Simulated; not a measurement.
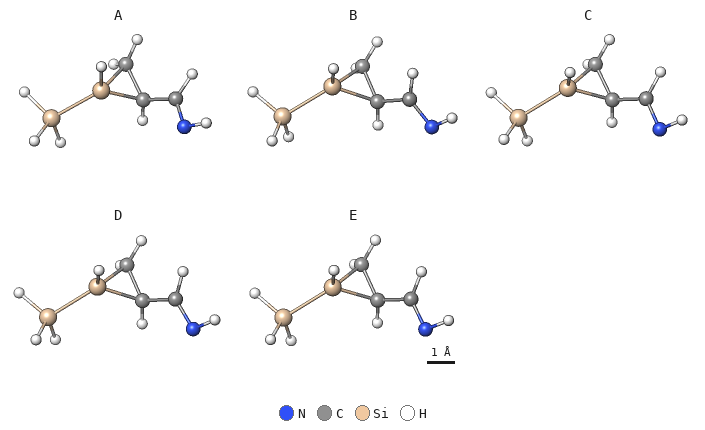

5 geometries from one relaxation of C₃H₉NSi₂, in shuffled order. The picture is a ball-and-stick view, seen at a tilt.

The run was meant to prepare an end point of a later path (hydrogen shift) calculation, from a guessed geometry; whether the relaxed structure still is that end point isn't judged here.

Theory: RKS PBE/STO-3G. (no spin polarisation; force threshold 0.02 eV/Å; at most 50 steps)

### Put them in the order of the run, from the start to the converged end.

A, C, E, D, B. They are steps 0, 2, 4, 5, 11, at +1.349 eV, +0.219 eV, +0.060 eV, +0.026 eV relative to the last. The energy falls by 1.349 eV in 11 geometry steps. The largest force component goes from 5.7 to 0.018 eV/Å. The atom that moves furthest after the best rigid fit is an H atom (0.89 Å). By element the largest moves are H 0.89 Å, N 0.58 Å, Si 0.26 Å, C 0.16 Å. Some distances before and after: C–H 1.010 → 1.100 Å, H–N 1.000 → 1.088 Å, H–Si 1.540 → 1.455 Å, C–Si 1.934 → 1.852 Å. Bond angles that change, for instance: Si–C–H 110.3° → 119.2°, C–Si–Si 113.6° → 122.2°, H–C–H 120.3° → 112.3°. Among other motions, torsion angles change about C–C by about 45°.

Limits of the set-up: STO-3G is a minimal basis, so the numbers are rough.

Cost: the PBE/STO-3G relaxation behind this (15 atoms in its input) took 48 s (wall time) on one thread of Arm Neoverse V1, with a peak memory of 0.13 GiB. Command: `dft run input.yaml --threads 1 --pin off --max-ram 2048MiB --backend cpu --events-out ev --progress --plain --runs-dir out`. The host was shared with other jobs. The program was a development build.
